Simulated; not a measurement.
# Lattice dynamics of Sr2PH (built on the sites of a database entry of Sr2HN), part 2 of 3

Aim: the vibrations of Sr2PH (built on the sites of a database entry of Sr2HN), their spectra, and whether the structure is stable.

DFT PBEsol, scalar-relativistic, plane waves, PAW.

So far. Step 5 (A first phonon run): The highest optical mode at Γ without the field comes at 561.5 cm⁻¹, but the log warns of the mesh: “the force constants stand on the 6×6×6 k-mesh, whose period is 13.52 times the interband length at k = (0.0000, -0.5000, -0.5000), direct gap 1.727 eV, under 14: take them and everything formed from them as unconverged”. The relaxed cell has a = 4.337, c = 18.704 Å (conventional setting).

The structure was built from a prototype and need not be the compound's stable phase.

## 7. Modes at Γ

The zone centre comes first: it holds the modes that light can see, as far as symmetry allows. The response to a homogeneous field gives the Born charges and the dielectric tensor, and its change with displacement the Raman tensors.

Input file input.yaml:

```yaml
crystal:
  lattice:
    - [2.1683156486, 1.2518776234, 6.2345520272]
    - [-2.1683156486, 1.2518776234, 6.2345520272]
    - [0.0, -2.5037552468, 6.2345520272]
  atoms:
    - { symbol: Sr, position: [0.7505252743, 0.7505252743, 0.7505252743] }
    - { symbol: Sr, position: [0.2494747257, 0.2494747257, 0.2494747257] }
    - { symbol: H, position: [0.0, 0.0, 0.0] }
    - { symbol: P, position: [0.5, 0.5, 0.5] }
kpoints:
  mp_grid: { grid: [9, 9, 9] }
hamiltonian:
  xc: pbesol
scf:
  occupations: { method: fixed }
output:
  eigenvalues: true
phonons:
  method: dfpt
  dielectric: true
  rigid_motions: translations
  raman: true
```

The run is started by

```bash
dft run input.yaml --threads 8 --pin off --max-ram 14336MiB --backend cpu --events-out ev --progress --plain --runs-dir out
```

Numbers of over 12 decimals in the logs are rounded to 6 here.

The program printed:

```text
[...]
Crystal: 4 atoms, lattice volume = 101.541 Å³
Basis set: ecut = 420 eV, 2019 PW (Γ), exchange–correlation on 90×90×90 points (8 copies of the dense FFT grid, shifted against one another)
Bands: 17, of which v1, the nominal top of the filled ones, is band 13 counted from 1 (12 counted from 0)
Symmetry: 12 space group operations
k-points: 205 of 729 (irreducible under 2 space group operations, time reversal used)
[...]
SCF iter   1: F=—  HF=-7743.366375 eV  |F-HF|=—  |Δ(HF+E_count)|=         —  Δρ=4.78e-3  dr2=3.47e-2  ethr=1.77e-3  ⟨swp⟩=6.4  Hψ=19085  notcnv=0  defer=315
[...]
SCF iter   8: F=-7743.356913 eV  HF=-7743.356913 eV  |F-HF|=4.64e-11  |Δ(HF+E_count)|=  2.01e-10  Δρ=2.34e-7  dr2=4.72e-11  ethr=1.00e-12  ⟨swp⟩=15.2  Hψ=38609  notcnv=0
SCF 1 converged in 8 iterations: F = -7743.356913 eV  dr2 = 4.72e-11
[...]
Bands: 14, of which v1, the nominal top of the filled ones, is band 13 counted from 1 (12 counted from 0)
k-points: 110
[...]
Eigensolver: Dense (110 Hₖ)
SCF iter   1: F=—  HF=-7743.353538 eV  |F-HF|=—  |Δ(HF+E_count)|=         —  Δρ=7.54e-5  dr2=1.41e-6  ethr=1.00e-1
[...]
SCF iter   5: F=-7743.353541 eV  HF=-7743.353541 eV  |F-HF|=2.36e-11  |Δ(HF+E_count)|=  2.27e-11  Δρ=2.09e-7  dr2=4.22e-11  ethr=3.03e-12
SCF 1 converged in 5 iterations: F = -7743.353541 eV  dr2 = 4.22e-11
[...]
SCF converged after 8 iterations
Free energy (F): -7743.356913 eV
[...]
Internal energy: -7743.356913 eV  (E = F + TS)
E sigma→0 (E₀):  -7743.356913 eV
Fermi energy:    5.715911 eV
[...]
--- Band table (eV; the first three rows and the last of 205) ---
  k-point 0: bands = [... 9 lower, 2.8822, 4.1121, 5.6128, 5.6128, 9.0507, 9.0507, 9.8493, 10.5710]
  k-point 1: bands = [... 9 lower, 2.8359, 4.2518, 5.5755, 5.6246, 8.7963, 9.1149, 9.4000, 10.0167]
  k-point 2: bands = [... 9 lower, 2.8286, 4.5524, 5.3682, 5.6456, 8.1906, 8.5802, 9.3085, 9.9584]
  k-point 204: bands = [... 9 lower, 2.2718, 5.4624, 5.5132, 5.7118, 8.2689, 8.6442, 9.4399, 9.6317]
[...]
ASR residual: 3.610e-4 → 0.000e0 eV/Å²; symmetrization residual: 5.085e-7 eV/Å²
  ASR residual per site (eV/Å²): 3.61e-4 3.61e-4 1.51e-4 3.45e-5
[...]
ε∞ (high-frequency dielectric tensor):
        6.743118     0.000000     0.000000
        0.000000     6.743118     0.000000
        0.000000     0.000000     6.747440
  ε⁰ (static dielectric tensor: ions relaxed, cell fixed):
       25.434352     0.000000     0.000000
        0.000000    25.434352    -0.000000
        0.000000    -0.000000    15.952266
  ε⁰ − ε∞ (ionic part):
       18.691234     0.000000     0.000000
        0.000000    18.691234    -0.000000
        0.000000    -0.000000     9.204826
[...]
Born effective charges Z* (e; rows j = field, columns β = displacement):
    site 0:
         2.34472    0.00000   -0.00000
         0.00000    2.34472   -0.00000
        -0.00000   -0.00000    2.02107
    site 1:
         2.34472    0.00000   -0.00000
         0.00000    2.34472   -0.00000
         0.00000   -0.00000    2.02107
    site 2:
        -1.32011    0.00000   -0.00000
         0.00000   -1.32011   -0.00000
         0.00000    0.00000   -1.39942
    site 3:
        -3.36933    0.00000    0.00000
        -0.00000   -3.36933    0.00000
         0.00000    0.00000   -2.64271
  Z* charge neutrality: 5.827e-4 e pre-enforcement
[...]
optical modes at Γ without the LO–TO term, one row a degenerate level:
      ω (cm⁻¹)  modes    IR ((D/Å)²/amu)  static Raman (Å⁴/amu)  depolarisation
        107.65      2             0.0000                22.6275           0.750
        158.67      1             0.0000               706.6333           0.031
        206.18      2            56.9470                 0.0000               —
        211.64      1            14.2394                 0.0000               —
        321.65      2            45.5268                 0.0000               —
        561.52      1            37.9365                 0.0000               —
  optical modes at Γ + LO–TO along q̂ = [1.0000, 0.0000, 0.0000]:
      ω (cm⁻¹)  modes    IR ((D/Å)²/amu)  static Raman (Å⁴/amu)  depolarisation
        107.65      2             0.0000                22.6275           0.750
        158.67      1             0.0000               706.6333           0.031
        206.18      1            28.4735                 0.0000               —
        211.64      1            14.2394                 0.0000               —
        265.70      1             1.8027                 0.0000               —
        321.65      1            22.7634                 0.0000               —
        484.74      1            49.4342                 0.0000               —
        561.52      1            37.9365                 0.0000               —
  optical modes at Γ + LO–TO along q̂ = [0.0000, 1.0000, 0.0000]:
      ω (cm⁻¹)  modes    IR ((D/Å)²/amu)  static Raman (Å⁴/amu)  depolarisation
        107.65      2             0.0000                22.6275           0.750
        158.67      1             0.0000               706.6333           0.031
        206.18      1            28.4735                 0.0000               —
        211.64      1            14.2394                 0.0000               —
        265.70      1             1.8027                 0.0000               —
        321.65      1            22.7634                 0.0000               —
        484.74      1            49.4342                 0.0000               —
        561.52      1            37.9365                 0.0000               —
  optical modes at Γ + LO–TO along q̂ = [0.0000, 0.0000, 1.0000]:
      ω (cm⁻¹)  modes    IR ((D/Å)²/amu)  static Raman (Å⁴/amu)  depolarisation
        107.65      2             0.0000                22.6275           0.750
        158.67      1             0.0000               706.6333           0.031
        206.18      2            56.9470                 0.0000               —
        273.00      1             6.1593                 0.0000               —
        321.65      2            45.5268                 0.0000               —
        669.32      1            46.0166                 0.0000               —
```

The job ended after 71 s (8 threads of AMD EPYC 9R45, shared host; peak memory 2.2 GiB; 8.6 min of CPU time).

This step gave:

```
sum-rule residual before enforcement     : 3.61e-4 eV/Å²
miss of the charge sum rule              : 5.83e-4 e
estimated error of the dielectric tensor : 0.01932
estimated error of the Born charges      : 0.01140 e
```

Without the LO-TO term. Patterns of degenerate modes are one choice out of their space. Modes at Γ, with each element's share of the kinetic energy:

```
mode  frequency (cm⁻¹)  symmetry  Sr %  H %  P %
   1               0.0  acoustic    85    0   15
   2               0.0  acoustic    85    0   15
   3               0.0  acoustic    85    0   15
   4             107.7        Eg   100    0    0
   5             107.7        Eg   100    0    0
   6             158.7       A1g   100    0    0
   7             206.2        Eu    15   12   73
   8             206.2        Eu    15   12   73
   9             211.6       A2u    15    3   82
  10             321.6        Eu     1   87   12
  11             321.6        Eu     1   87   12
  12             561.5       A2u     0   97    3
```

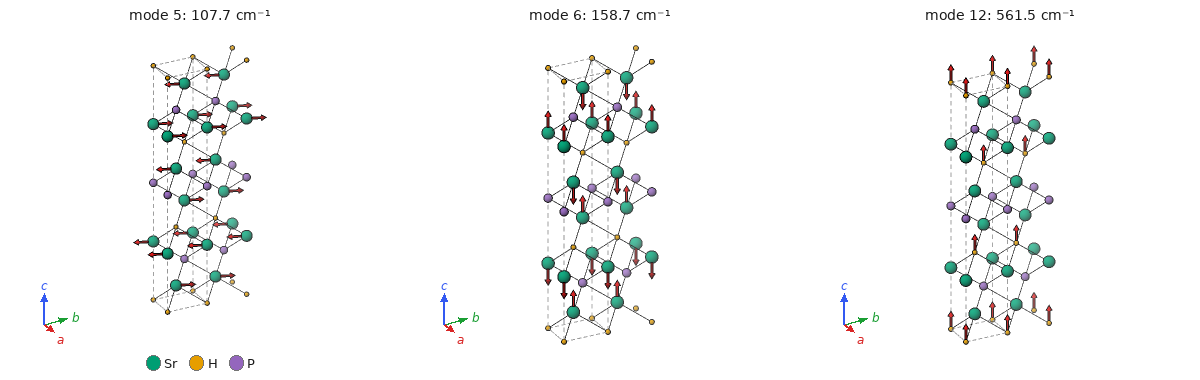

Displacement patterns of modes 5, 6 and 12 at Γ; arrows are exaggerated. Bonds to atoms that aren't drawn are left out. 1×2×1 conventional cells are drawn. Some periodic images of atoms are drawn too.

Optical modes at the zone centre, without and with the macroscopic field of the longitudinal modes; each column is sorted by frequency, so a row need not hold one and the same mode. Modes with and without the field, by row:

```
rank among optical modes  no field (cm⁻¹)  q along (1, 0, 0) (cm⁻¹)  q along (0, 0, 1) (cm⁻¹)
                       1            107.7                     107.7                     107.7
                       2            107.7                     107.7                     107.7
                       3            158.7                     158.7                     158.7
                       4            206.2                     206.2                     206.2
                       5            206.2                     211.6                     206.2
                       6            211.6                     265.7                       273
                       7            321.6                     321.6                     321.6
                       8            321.6                     484.7                     321.6
                       9            561.5                     561.5                     669.3
```

Born charge (rows field, columns displacement) (e), principal values of the symmetric part by kind of site:

```
atom  atoms with these values    low  middle   high   mean
 Sr1                        2   2.02    2.34   2.34   2.24
  H3                        1  -1.40   -1.32  -1.32  -1.35
  P4                        1  -3.37   -3.37  -2.64  -3.13
```

In full for P4:

```
-3.37  0.00  0.00
 0.00 -3.37  0.00
 0.00  0.00 -2.64
```

High-frequency dielectric tensor:

```
6.74 0.00 0.00
0.00 6.74 0.00
0.00 0.00 6.75
```

Static dielectric tensor (ions relaxed, fixed cell):

```
25.43  0.00  0.00
 0.00 25.43  0.00
 0.00  0.00 15.95
```

Transverse modes. Lines of the infrared spectrum (strongest = 100):

```
position (cm⁻¹)  label  relative intensity
            108     Eg                 0.0
            159    A1g                 0.0
            206     Eu                 100
            212    A2u                  25
            322     Eu                  80
            562    A2u                  67
```

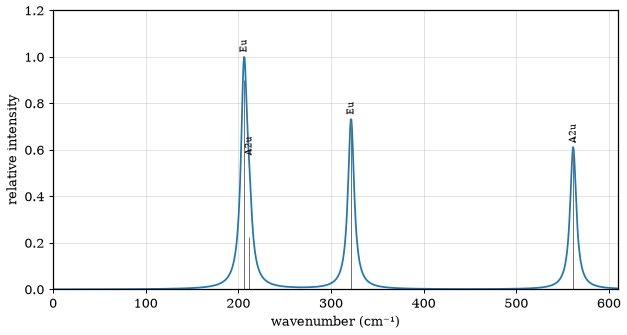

The infrared spectrum, broadened with Lorentzians of width 8 cm⁻¹; bars mark the lines.

Activity x (w_L - w)^4 (n + 1)/w, 532 nm, 300 K; the tensors are static ones, while 532 nm light lies above the computed direct gap, where resonance would change the heights; modes without the macroscopic field alone. Lines of the Raman spectrum (strongest = 100):

```
position (cm⁻¹)  label  relative intensity
            108     Eg                 6.3
            159    A1g                 100
            206     Eu                 0.0
            212    A2u                 0.0
            322     Eu                 0.0
            562    A2u                 0.0
```

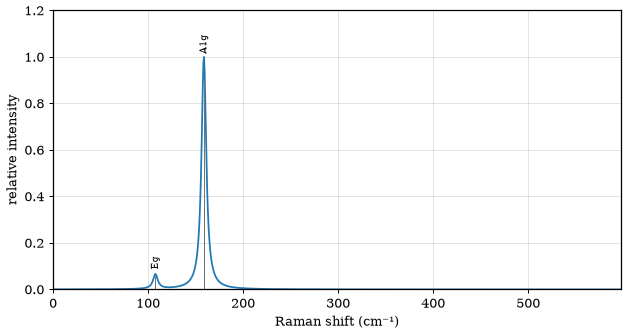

The Raman spectrum, broadened with Lorentzians of width 6 cm⁻¹; bars mark the lines.

Before it was imposed, the acoustic sum rule was missed by 3.6e-4 eV/Å² and the charge sum rule by 5.8e-4 e. Small misses are needed for a sound result but don't prove that mesh and cutoff are converged. Against the first mesh the highest mode moved by -0.0 cm⁻¹. The lowest optical mode is real, 108 cm⁻¹.

[end of part 2 of 3]

[Logs are printed without paths, hosts, clocks, repeated set-up lines and the standing remarks that a program may print on its own settings, such as how far it seeks lower states.]

[Hosts, paths, dates, database ids (printed as entryN), source tags and the programs' standing remarks are cut or masked in the printed files.]
